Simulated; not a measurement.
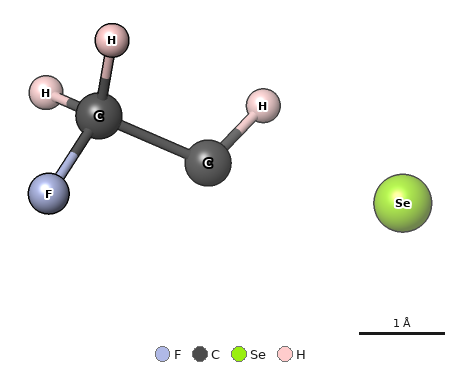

C$_{2}$H$_{3}$FSe (coarse preliminary run), before the relaxation. The picture is a ball-and-stick view, seen at a tilt.

The start comes from a force field.

Theory: RKS PBE-D4/def2-SVP.

Input file:
```yaml
crystal:
  periodic: [false, false, false]
  atoms:
    - {symbol: F, position_ang: [-1.359000, 1.279000, 0.523900]}
    - {symbol: C, position_ang: [-0.135100, 0.799000, 0.424600]}
    - {symbol: C, position_ang: [-0.208500, -0.495500, -0.316600]}
    - {symbol: Se, position_ang: [0.206500, -2.754700, -1.516500]}
    - {symbol: H, position_ang: [0.523500, 1.505600, -0.139800]}
    - {symbol: H, position_ang: [0.271500, 0.657500, 1.445600]}
    - {symbol: H, position_ang: [0.762300, -1.059000, -0.466900]}
basis:
  gaussian: {orbitals: def2-SVP}
hamiltonian: {xc: pbe, dispersion: d4}
relax: {f_tol: 0.03, max_steps: 200}
```

**Predict the outcome.**

The energy falls by 120.9 kcal/mol in 10 geometry steps. The largest force component goes from 2.9 to 0.022 eV/Å. Se4 moves most after the best rigid fit: 1.28 Å. By element the largest moves are Se 1.28 Å, H 0.74 Å, F 0.60 Å, C 0.58 Å. Some distances before and after: C2–Se4 4.064 → 2.906 Å, C3–Se4 2.592 → 1.766 Å, Se4–H7 2.070 → 2.521 Å, F1–C2 1.318 → 1.367 Å. New bonds form: C3–Se4 (2.59 → 1.77 Å). Among the angles between lasting bonds that change: F1–C2–C3 107.9° → 114.7°, C2–C3–H7 117.1° → 113.2°, H5–C2–H6 109.2° → 105.8°.

The structure at the end:

```xyz
7

F    -1.4856    0.7820    0.2079
C    -0.1380    0.5724    0.2950
C     0.3376   -0.6923   -0.3365
Se   -0.6704   -1.8896   -1.1545
H     0.4081    1.4295   -0.1773
H     0.1739    0.5680    1.3714
H     1.4356   -0.8381   -0.2517
```

After the run, drawn alike:

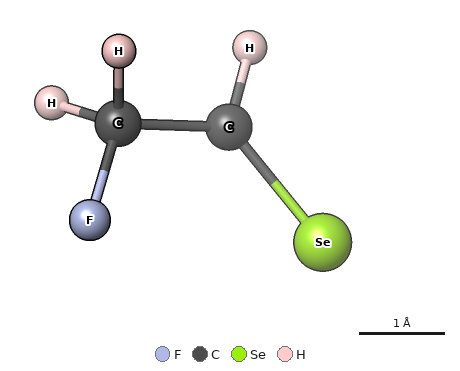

Time and hardware: a run of the calculation behind this (7 atoms in its input) took 18 s (wall time) on 2 threads of Arm Neoverse V1. Launch command: `dft run in.yaml --threads 2 --pin off --events-out ev --progress --plain --max-ram 4352MiB`. The host was shared, so the time is rough. The program was a development build.
